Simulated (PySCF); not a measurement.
# RbLi: NMR shieldings, spin-spin couplings, relativistic core levels

Wanted: NMR shieldings, spin-spin couplings, relativistic core levels for RbLi (`[Li][Rb]`).

Programs: PySCF 2.14.0, with routines of our own; each step states its level. All values are computed. Atoms count from 0.

## 1. The starting structure

2 atoms, charge 0, multiplicity 1; geometry from: GFN2-xTB.

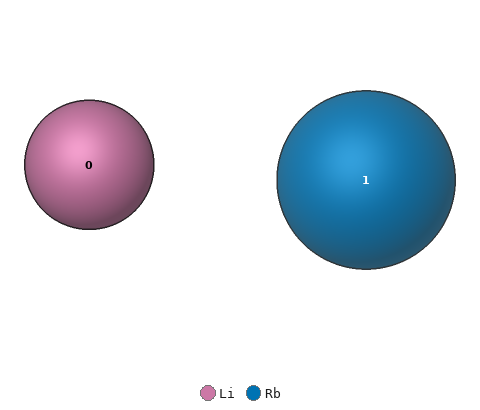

The starting geometry (lithium pink, rubidium blue); sticks join atoms by distance alone.

## 2. Geometry optimisation at PBE0-D3(BJ)/def2-SVP

The job: settings as JSON, then the geometry in Å.

```
{"job": {"xc": "PBE0", "basis": "def2-SVP", "d3": "d3bj", "grid": 1, "maxiter": 30, "shake": 0.01, "kind": "geom"}, "charge": 0, "multiplicity": 1}
Li     1.597250    -0.028170     0.001000
Rb    -1.579760    -0.000650    -0.013130
```

On the command line:

```bash
$ OMP_NUM_THREADS=1 python heavy_run.py task.json out
```

One launch serves the whole session: the jobs run in the order shown.

The log of the run:

```text
step   0  E = -31.56117186  max force = 0.008585
step   1  E = -31.56340532  max force = 0.003649
step   2  E = -31.56390207  max force = 0.001663
step   3  E = -31.56405067  max force = 0.000257
step   4  E = -31.56405471  max force = 0.000025
optimisation converged
```

It took 2 s on 1 thread of Arm Neoverse V1, shared host; peak memory 0.24 GiB.

Relaxation path:

| step | energy from step 0 (eV) | largest force component (eV/Å) |
| --- | --- | --- |
| 0 | 0.0000 | 0.4415 |
| 1 | -0.0608 | 0.1876 |
| 2 | -0.0743 | 0.0855 |
| 3 | -0.0783 | 0.0132 |
| 4 | -0.0784 | 0.0013 |

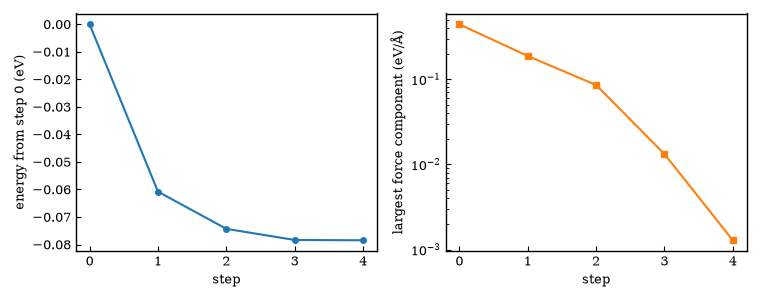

Energy and force, step by step.

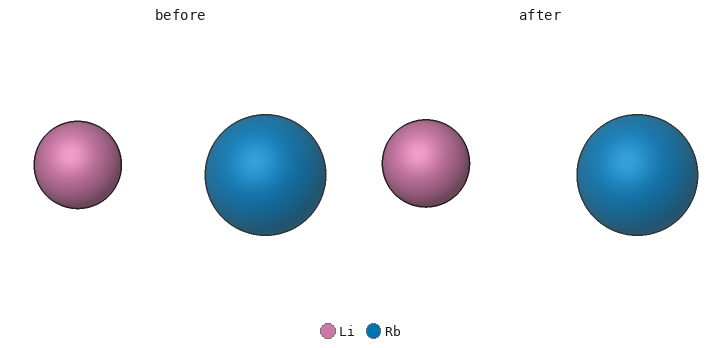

The geometry before (left) and after (right).

The bond:

| bond | before (Å) | after (Å) | change (Å) |
| --- | --- | --- | --- |
| Li0–Rb1 | 3.177 | 3.574 | +0.397 |

The end geometry stands in the next job.

| at the end point | value |
| --- | --- |
| point group (found at 0.08 Å tolerance) | Cinfv |
| rotational constants (GHz, main isotopes) | 6.105, 6.105 |
| dipole moment (D) | 3.61 |

## 3. NMR shieldings: PBE0/pcJ-2 Rb:dyall-v3z (triple-zeta basis), spin–orbit

The job: settings as JSON, then the geometry in Å.

```
{"job": {"kind": "hnmr", "xc": "PBE0", "basis": {"default": "pcJ-2", "Rb": "dyall-v3z"}, "rel": "so"}, "charge": 0, "multiplicity": 1}
Li     1.792258    -0.042185     0.005139
Rb    -1.781253     0.012199    -0.017821
```

With the program's defaults for keys left out, this is: PBE0/pcJ-2 Rb:dyall-v3z GIAO NMR shielding, X2C with spin-orbit coupling, screened-nuclear two-electron part, Gaussian nuclei, gas phase.

The log of the run:

```text
spin-free SCF
coarse grid: 13176 points
cycle   1  E = -2988.2124404885  dE = -1.335e-01  |g| = 4.136e-01  |ddm| = 1.117e+00
cycle   2  E = -2988.2123624813  dE =  7.801e-05  |g| = 1.112e-01  |ddm| = 4.590e-01
cycle   3  E = -2988.2146746448  dE = -2.312e-03  |g| = 9.381e-02  |ddm| = 3.312e-01
cycle   4  E = -2988.2173406551  dE = -2.666e-03  |g| = 5.885e-03  |ddm| = 1.229e-01
cycle   5  E = -2988.2173688108  dE = -2.816e-05  |g| = 1.285e-03  |ddm| = 2.375e-02
cycle   6  E = -2988.2173693052  dE = -4.944e-07  |g| = 5.143e-04  |ddm| = 3.793e-03
final grid: 24896 points
cycle   7  E = -2988.2171543830  dE = -7.699e-06  |g| = 1.743e-02  |ddm| = 2.695e-03
cycle   8  E = -2988.2171543925  dE = -9.542e-09  |g| = 4.241e-04  |ddm| = 1.368e-03
cycle   9  E = -2988.2171543976  dE = -5.047e-09  |g| = 4.090e-04  |ddm| = 1.352e-03
cycle  10  E = -2988.2171544538  dE = -5.622e-08  |g| = 1.689e-05  |ddm| = 5.950e-04
cycle  11  E = -2988.2171544538  dE = -5.139e-11  |g| = 2.087e-06  |ddm| = 2.647e-05
converged SCF energy = -2988.2171544538
two-component SCF
cycle   1  E = -2988.1202486840  dE = -2.988e+03  |FDS-SDF| = 3.275e+01
cycle   2  E = -2988.3317052126  dE = -2.115e-01  |FDS-SDF| = 1.164e-01
cycle   3  E = -2988.3318116118  dE = -1.064e-04  |FDS-SDF| = 3.621e-03
cycle   4  E = -2988.3318123268  dE = -7.150e-07  |FDS-SDF| = 1.649e-03
cycle   5  E = -2988.3318124040  dE = -7.719e-08  |FDS-SDF| = 3.089e-04
cycle   6  E = -2988.3318124095  dE = -5.504e-09  |FDS-SDF| = 2.167e-05
converged, E = -2988.3318124095

Field gradients (au) and densities at the nuclei (bohr^-3)
atom        Vxx        Vyy        Vzz        centre      nuclear mean
  0 Li     0.0007     0.0007    -0.0015         13.933         13.933
  1 Rb     0.0739     0.0739    -0.1477      54805.765      53758.898
without picture change
  1 Rb                          -0.1491                     99826.827

Core orbital energies (eV)
atom   shell        mean    spread
  1 Rb 1s       -15082.276   0.000
  1 Rb 2s        -2031.514   0.000
  1 Rb 3s         -308.870   0.000
  1 Rb 4s          -34.723   0.000
  1 Rb 2p1/2     -1840.649   0.000
  1 Rb 2p3/2     -1779.975   0.001
  1 Rb 3p1/2      -240.110   0.000
  1 Rb 3p3/2      -230.841   0.003
  1 Rb 4p1/2       -18.236   0.000
  1 Rb 4p3/2       -17.324   0.033
  1 Rb 3d3/2      -110.587   0.003
  1 Rb 3d5/2      -109.049   0.004

vertical triplet (scalar unrestricted SCF): 0.730 eV

Shielding tensors (ppm)
atom      isotropic    diamagn.    paramagn.     s11        s22        s33       span
  0 Li      105.36      102.45        2.90     105.05     105.05     105.97       0.92
  1 Rb     3530.18     3203.83      326.36    3421.43    3421.44    3747.68     326.25
```

Run time: 34 s. Hardware: 1 thread of Arm Neoverse V1, shared host; peak memory 0.75 GiB.

In short:

| quantity | value |
| --- | --- |
| energy from spin-orbit coupling | -0.1147 Eh |

## 4. Spin-spin couplings: PBE0/pcJ-2 Rb:dyall-v3z (triple-zeta basis), spin–orbit

The job: settings as JSON, then the geometry in Å.

```
{"job": {"kind": "hj", "xc": "PBE0", "basis": {"default": "pcJ-2", "Rb": "dyall-v3z"}, "rel": "so", "atoms": [1]}, "charge": 0, "multiplicity": 1}
Li     1.792258    -0.042185     0.005139
Rb    -1.781253     0.012199    -0.017821
```

Level: PBE0/pcJ-2 Rb:dyall-v3z indirect spin-spin coupling, X2C with spin-orbit coupling, screened-nuclear two-electron part, Gaussian nuclei, gas phase.

The log of the run:

```text
spin-free SCF
coarse grid: 13176 points
cycle   1  E = -2988.2124404885  dE = -1.335e-01  |g| = 4.136e-01  |ddm| = 1.117e+00
cycle   2  E = -2988.2123624813  dE =  7.801e-05  |g| = 1.112e-01  |ddm| = 4.590e-01
cycle   3  E = -2988.2146746448  dE = -2.312e-03  |g| = 9.381e-02  |ddm| = 3.312e-01
cycle   4  E = -2988.2173406551  dE = -2.666e-03  |g| = 5.885e-03  |ddm| = 1.229e-01
cycle   5  E = -2988.2173688108  dE = -2.816e-05  |g| = 1.285e-03  |ddm| = 2.375e-02
cycle   6  E = -2988.2173693052  dE = -4.944e-07  |g| = 5.143e-04  |ddm| = 3.793e-03
final grid: 24896 points
cycle   7  E = -2988.2171543830  dE = -7.699e-06  |g| = 1.743e-02  |ddm| = 2.695e-03
cycle   8  E = -2988.2171543925  dE = -9.542e-09  |g| = 4.241e-04  |ddm| = 1.368e-03
cycle   9  E = -2988.2171543976  dE = -5.047e-09  |g| = 4.090e-04  |ddm| = 1.352e-03
cycle  10  E = -2988.2171544538  dE = -5.622e-08  |g| = 1.689e-05  |ddm| = 5.950e-04
cycle  11  E = -2988.2171544538  dE = -5.139e-11  |g| = 2.087e-06  |ddm| = 2.647e-05
converged SCF energy = -2988.2171544538
two-component SCF
cycle   1  E = -2988.1202486840  dE = -2.988e+03  |FDS-SDF| = 3.275e+01
cycle   2  E = -2988.3317052126  dE = -2.115e-01  |FDS-SDF| = 1.164e-01
cycle   3  E = -2988.3318116118  dE = -1.064e-04  |FDS-SDF| = 3.621e-03
cycle   4  E = -2988.3318123268  dE = -7.150e-07  |FDS-SDF| = 1.649e-03
cycle   5  E = -2988.3318124040  dE = -7.719e-08  |FDS-SDF| = 3.089e-04
cycle   6  E = -2988.3318124095  dE = -5.504e-09  |FDS-SDF| = 2.167e-05
converged, E = -2988.3318124095

Indirect spin-spin couplings
  i        j     bonds      J/Hz   K/1e19 T2/J   anisotropy/Hz
  1  85Rb   0   7Li   1     1595.84     3527.99       -38.9
```

It took 26 s on 1 thread of Arm Neoverse V1, shared host; peak memory 0.61 GiB.

Key values:

| quantity | value |
| --- | --- |
| energy from spin-orbit coupling | -0.1147 Eh |

## 5. Relativistic core levels: PBE0/pcJ-2 Rb:dyall-v3z (triple-zeta basis), spin–orbit

The job: settings as JSON, then the geometry in Å.

```
{"job": {"kind": "hxps", "xc": "PBE0", "basis": {"default": "pcJ-2", "Rb": "dyall-v3z"}, "rel": "so", "holes": [[1, "3d"]]}, "charge": 0, "multiplicity": 1}
Li     1.792258    -0.042185     0.005139
Rb    -1.781253     0.012199    -0.017821
```

Method: PBE0/pcJ-2 Rb:dyall-v3z core ionisation, delta-SCF with one localised hole, X2C with spin-orbit coupling, screened-nuclear two-electron part, Gaussian nuclei, gas phase.

The log of the run:

```text
spin-free SCF
coarse grid: 13176 points
cycle   1  E = -2988.2124404885  dE = -1.335e-01  |g| = 4.136e-01  |ddm| = 1.117e+00
cycle   2  E = -2988.2123624813  dE =  7.801e-05  |g| = 1.112e-01  |ddm| = 4.590e-01
cycle   3  E = -2988.2146746448  dE = -2.312e-03  |g| = 9.381e-02  |ddm| = 3.312e-01
cycle   4  E = -2988.2173406551  dE = -2.666e-03  |g| = 5.885e-03  |ddm| = 1.229e-01
cycle   5  E = -2988.2173688108  dE = -2.816e-05  |g| = 1.285e-03  |ddm| = 2.375e-02
cycle   6  E = -2988.2173693052  dE = -4.944e-07  |g| = 5.143e-04  |ddm| = 3.793e-03
final grid: 24896 points
cycle   7  E = -2988.2171543830  dE = -7.699e-06  |g| = 1.743e-02  |ddm| = 2.695e-03
cycle   8  E = -2988.2171543925  dE = -9.542e-09  |g| = 4.241e-04  |ddm| = 1.368e-03
cycle   9  E = -2988.2171543976  dE = -5.047e-09  |g| = 4.090e-04  |ddm| = 1.352e-03
cycle  10  E = -2988.2171544538  dE = -5.622e-08  |g| = 1.689e-05  |ddm| = 5.950e-04
cycle  11  E = -2988.2171544538  dE = -5.139e-11  |g| = 2.087e-06  |ddm| = 2.647e-05
converged SCF energy = -2988.2171544538
two-component SCF
cycle   1  E = -2988.1202486840  dE = -2.988e+03  |FDS-SDF| = 3.275e+01
cycle   2  E = -2988.3317052126  dE = -2.115e-01  |FDS-SDF| = 1.164e-01
cycle   3  E = -2988.3318116118  dE = -1.064e-04  |FDS-SDF| = 3.621e-03
cycle   4  E = -2988.3318123268  dE = -7.150e-07  |FDS-SDF| = 1.649e-03
cycle   5  E = -2988.3318124040  dE = -7.719e-08  |FDS-SDF| = 3.089e-04
cycle   6  E = -2988.3318124095  dE = -5.504e-09  |FDS-SDF| = 2.167e-05
converged, E = -2988.3318124095

Field gradients (au) and densities at the nuclei (bohr^-3)
atom        Vxx        Vyy        Vzz        centre      nuclear mean
  0 Li     0.0007     0.0007    -0.0015         13.933         13.933
  1 Rb     0.0739     0.0739    -0.1477      54805.765      53758.898
without picture change
  1 Rb                          -0.1491                     99826.827

Core orbital energies (eV)
atom   shell        mean    spread
  1 Rb 1s       -15082.276   0.000
  1 Rb 2s        -2031.514   0.000
  1 Rb 3s         -308.870   0.000
  1 Rb 4s          -34.723   0.000
  1 Rb 2p1/2     -1840.649   0.000
  1 Rb 2p3/2     -1779.975   0.001
  1 Rb 3p1/2      -240.110   0.000
  1 Rb 3p3/2      -230.841   0.003
  1 Rb 4p1/2       -18.236   0.000
  1 Rb 4p3/2       -17.324   0.033
  1 Rb 3d3/2      -110.587   0.003
  1 Rb 3d5/2      -109.049   0.004

hole in 3d5/2 of atom 1
cycle   1  E = -2983.6835420366  dE = -2.984e+03  |FDS-SDF| = 2.433e+00
cycle   2  E = -2983.9005283713  dE = -2.170e-01  |FDS-SDF| = 2.066e+00
cycle   3  E = -2984.0724253371  dE = -1.719e-01  |FDS-SDF| = 1.137e-01
cycle   4  E = -2984.0740815865  dE = -1.656e-03  |FDS-SDF| = 3.215e-02
cycle   5  E = -2984.0743150040  dE = -2.334e-04  |FDS-SDF| = 9.960e-03
cycle   6  E = -2984.0743537076  dE = -3.870e-05  |FDS-SDF| = 1.708e-03
cycle   7  E = -2984.0743595366  dE = -5.829e-06  |FDS-SDF| = 7.470e-04
cycle   8  E = -2984.0743611877  dE = -1.651e-06  |FDS-SDF| = 2.595e-04
cycle   9  E = -2984.0743614240  dE = -2.362e-07  |FDS-SDF| = 1.273e-04
cycle  10  E = -2984.0743615624  dE = -1.385e-07  |FDS-SDF| = 1.064e-04
cycle  11  E = -2984.0743618509  dE = -2.885e-07  |FDS-SDF| = 5.751e-05
cycle  12  E = -2984.0743619574  dE = -1.065e-07  |FDS-SDF| = 2.107e-05
cycle  13  E = -2984.0743619643  dE = -6.903e-09  |FDS-SDF| = 1.077e-05
converged, E = -2984.0743619643

Core binding energies (eV)
atom   line    delta-SCF   -orbital   splitting
  1 Rb 3d5/2      115.85     109.05     1.538
```

Wall time 18 s (1 thread of Arm Neoverse V1, shared host); peak memory 0.7 GiB.

Key values:

| quantity | value |
| --- | --- |
| energy from spin-orbit coupling | -0.1147 Eh |

## 6. Summary of results

```
                                                                                         quantity                                       value
                                                                                      point group                                       Cinfv
                                                             rotational constants (main isotopes)                              6.11, 6.11 GHz
energy from spin-orbit coupling (step 3, PBE0/pcJ-2 Rb:dyall-v3z (triple-zeta basis), spin–orbit)                                  -0.1147 Eh
                     shieldings (step 3, PBE0/pcJ-2 Rb:dyall-v3z (triple-zeta basis), spin–orbit)                   Li0 105.4, Rb1 3530.2 ppm
energy from spin-orbit coupling (step 4, PBE0/pcJ-2 Rb:dyall-v3z (triple-zeta basis), spin–orbit)                                  -0.1147 Eh
       largest reduced coupling (step 4, PBE0/pcJ-2 Rb:dyall-v3z (triple-zeta basis), spin–orbit)  Rb1–Li0: J = 1595.8 Hz, K = 3528·10¹⁹ T²/J
       Rb1 3d5/2 binding energy (step 5, PBE0/pcJ-2 Rb:dyall-v3z (triple-zeta basis), spin–orbit)                    115.8 eV, 3d3/2 117.4 eV
energy from spin-orbit coupling (step 5, PBE0/pcJ-2 Rb:dyall-v3z (triple-zeta basis), spin–orbit)                                  -0.1147 Eh
```

**Reading.** The optimisation took 4 steps and gained 0.078 eV; among the bonded pairs, Li0–Rb1 changed most, from 3.177 to 3.574 Å. In step 3, Rb1 has the widest tensor, 326 ppm.
